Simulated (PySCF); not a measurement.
**Frequency calculation of Si$_{3}$**

- system: Si$_{3}$
- method: UKS-based PBE0, Si def2-TZVP; non-relativistic Hamiltonian; density fitting (PySCF 2.14.0)

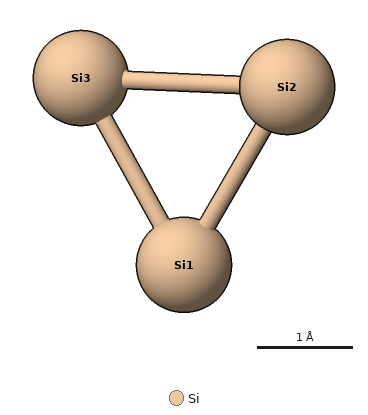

Fig. 1: The input geometry (ball-and-stick view, seen at a tilt; atoms are numbered from 1 in the order of the input). Bond lengths as drawn: Si–Si 2.25 to 2.31 Å.

Input file
```python
from pyscf import gto, scf, dft
mol = gto.M(atom='''
Si     0.000000    -1.288145    -0.000000
Si     1.157228     0.644072     0.000000
Si    -1.157228     0.644072    -0.000000''',
    basis={'Si': 'def2-TZVP'},
    charge=0, spin=0)
mf = dft.UKS(mol, xc='PBE0')
mf.grids.atom_grid = (75, 302)
aux = {'Si': 'def2-universal-JKFIT'}
mf = mf.density_fit(auxbasis=aux)
mf.conv_tol = 1e-09
mf.diis_space = 10
mf.max_cycle = 60
mf.verbose = 4
mf.kernel()
```

The script is an equivalent of the set-up of the self-consistent field. The run itself was carried out by a driver, which started from the orbitals of the step before it where there was one and computed the further properties.

Hardware: 2 threads of Arm Neoverse V2, 24 GiB of memory available, shared host.

Launched with:
```bash
OMP_NUM_THREADS=2 python axn.py task.json out
```

The program's output
```
init E= -868.021961818424
  alpha nocc = 21  HOMO = -0.234153776670855  LUMO = -0.143146635571229
  beta  nocc = 21  HOMO = -0.23415361974619  LUMO = -0.143146635571229
  HOMO = -0.234153619746  LUMO = -0.143146635571  gap/eV = 2.47643
cycle= 1 E= -868.02196181832  delta_E= 1.04e-10  |g|= 1.24e-05  |ddm|= 2.14e-05
  alpha nocc = 21  HOMO = -0.234153602338559  LUMO = -0.143145805595763
  beta  nocc = 21  HOMO = -0.234153837595056  LUMO = -0.143145805595763
  HOMO = -0.234153602339  LUMO = -0.143145805596  gap/eV = 2.47645
cycle= 2 E= -868.021961817863  delta_E= 4.57e-10  |g|= 2.55e-05  |ddm|= 4.4e-05
  alpha nocc = 21  HOMO = -0.234153733975544  LUMO = -0.143146370606553
  beta  nocc = 21  HOMO = -0.234153705620225  LUMO = -0.143146370606553
  HOMO = -0.23415370562  LUMO = -0.143146370607  gap/eV = 2.47644
cycle= 3 E= -868.021961818458  delta_E= -5.95e-10  |g|= 1.23e-07  |ddm|= 2.96e-05
  alpha nocc = 21  HOMO = -0.234153717834941  LUMO = -0.143146350451477
  beta  nocc = 21  HOMO = -0.234153689946378  LUMO = -0.143146350451477
  HOMO = -0.234153689946  LUMO = -0.143146350451  gap/eV = 2.47644
cycle= 4 E= -868.021961818459  delta_E= -1.36e-12  |g|= 1.04e-07  |ddm|= 4.03e-07
  alpha nocc = 21  HOMO = -0.234153733318591  LUMO = -0.143146361388341
  beta  nocc = 21  HOMO = -0.234153706110323  LUMO = -0.143146361388341
  HOMO = -0.23415370611  LUMO = -0.143146361388  gap/eV = 2.47644
Extra cycle  E= -868.021961818461  delta_E= -2.27e-12  |g|= 1.46e-07  |ddm|= 3.57e-07
converged SCF energy = -868.021961818461  <S^2> = 1.0264537  2S+1 = 2.259605
```

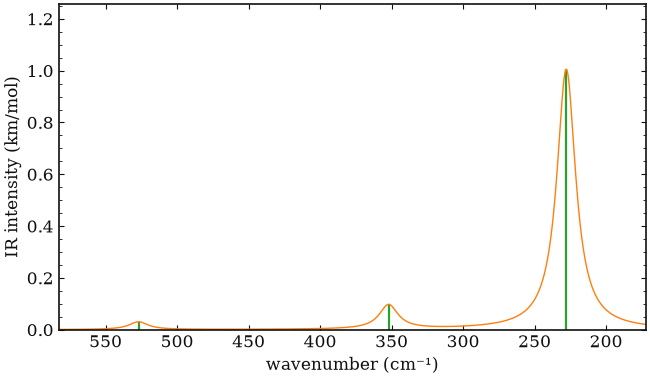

Fig. 2: Harmonic infrared spectrum, unscaled: sticks (degenerate modes added up, dark ones marked on the axis) with a Lorentzian envelope of 16 cm⁻¹ full width, scaled to the tallest stick. 3 modes from 228 to 527 cm⁻¹, none imaginary. The strongest line is at 228 cm⁻¹ (1.0 km/mol). All modes, in cm⁻¹ (km/mol): 228 (1.0), 352 (0.1), 527 (0.0).

Key numbers

| quantity | value |
| --- | --- |
| outcome | converged |
| total energy | −868.021962 hartree |
| ⟨S²⟩ | 1.026 |
| HOMO | −6.37 eV |
| LUMO | −3.90 eV |
| zero-point energy | 0.002522 hartree |
| dipole moment | 0.13 D |
| wavenumbers, lowest and highest | 228 and 527 cm⁻¹ |
| wall time | 86 s (CPU time 2.6 min) |
| peak memory | 1.1 GiB |

Notes

Checks after the run noted: the SCF density has lower symmetry than the nuclear frame; spin contamination. ⟨S²⟩ is 1.03 against 0.00 for a pure state: the solution is spin-contaminated.
